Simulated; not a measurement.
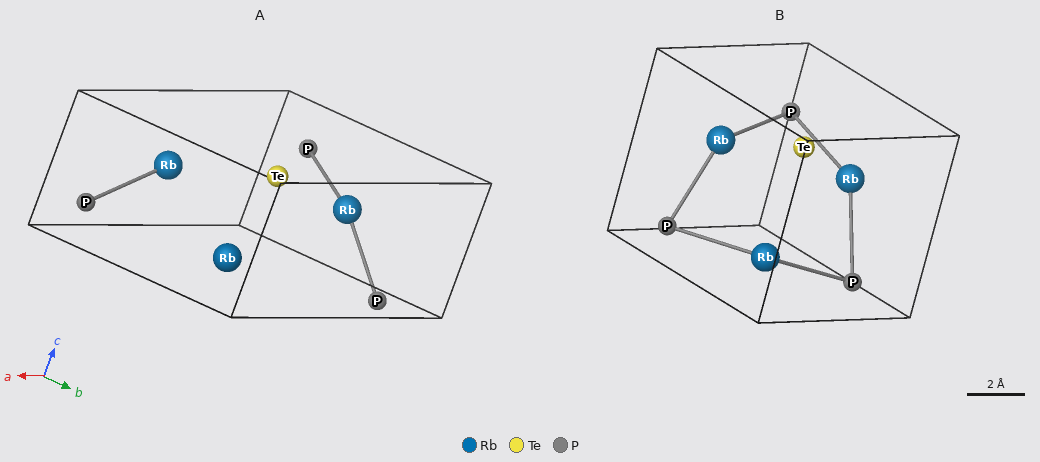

Two geometries of crystalline Rb3TeP3 (built on the Tl3SbS3-160 type type), drawn at one scale. One is the start of a relaxation, the other its converged end. The picture is a ball-and-stick view of the cell of the calculation, seen from a free direction.

Method: DFT, PBEsol, plane waves, PAW. Settings: plane-wave cutoff 420 eV; k-point mesh 4 × 4 × 4; occupations fermi dirac; smearing width 0.05 eV; no spin polarisation; cell and atoms relaxed; force threshold 0.01 eV/Å; at most 120 steps.

Which of the two is the end point?

Structure A is the relaxed one. Case: shaken. A P atom moves most relative to the cell: 1.34 Å along [−1 3 1]. By element the largest moves are P 1.34 Å, Rb 0.53 Å, Te 0.36 Å. Cell: a 6.738 → 8.878 Å (+31.8 %), b 6.932 → 8.451 Å (+21.9 %), c 6.754 → 5.408 Å (−19.9 %), α 108.5° → 100.9°, β 109.0° → 117.4°, γ 109.8° → 121.2°. Volume +3.6 %. Some distances before and after: P–Rb 3.489 → 5.952 Å, P–Rb 3.633 → 6.038 Å, P–Rb 5.561 → 3.314 Å, P–Rb 3.663 → 5.663 Å. New bonds form, among them: P–P (4.07 → 2.10 Å), P–Rb (5.56 → 3.31 Å). Bonds break, among them: P–Rb (3.49 → 5.95 Å), P–Rb (3.63 → 6.04 Å), P–Rb (3.66 → 5.66 Å), P–Rb (3.78 → 5.47 Å). Among the angles between lasting bonds that change: P–Rb–P 171.3° → 119.7°, Rb–P–Rb 171.3° → 119.7°, P–Rb–P 145.5° → 98.5°. The space group stays P1 (No. 1). The energy falls by 2.009 eV per cell of the calculation in 50 accepted moves (55 points after the start). Largest force component: 0.74 eV/Å at the start, 0.0053 eV/Å at the end. Pressure: −1.16 GPa at the start and −0.01 GPa at the end. The line search rejected the trial steps at points 44, 48 of the run. At 3 points the geometry stayed and the basis and grid were re-selected for the new cell (energy shift of 53.4 meV per cell of the calculation at most each time).

The PBEsol relaxation behind this (7 atoms in its input) took 7.1 min of wall time on 4 threads of Arm Neoverse V1, with a peak memory of 0.61 GiB. Launch command: `dft run input.yaml --threads 4 --pin off --max-ram 4608MiB --backend cpu --events-out ev --progress --plain --runs-dir out`. The host was shared with other jobs. The program was a development build.
